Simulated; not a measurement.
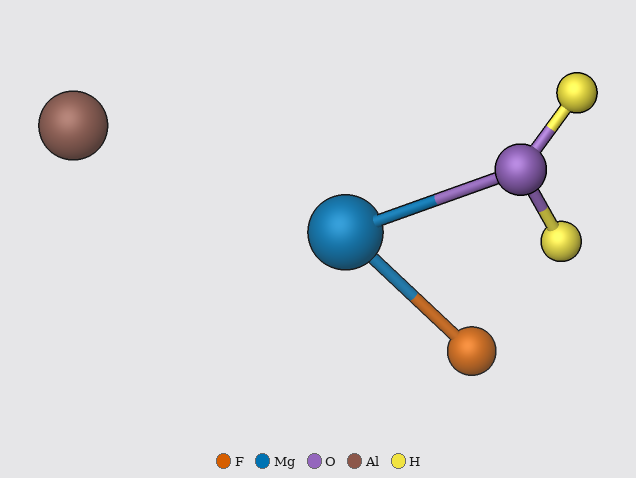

Computed geometry: PBE0-D4/def2-TZVP optimisation. No frequency run is at hand to confirm it as a minimum. Properties computed with RKS PBE0-D4/def2-TZVPP.

What is the HOMO–LUMO gap?

Answer. 2.42 eV.

What is the HOMO energy (Kohn–Sham orbital)?

Answer. −4.57 eV.

Timing: the PBE0-D4/def2-TZVPP run behind this (6 atoms in its input) took 2 s of wall time on 2 threads of Arm Neoverse V2. The host was shared, and the program was a development build.
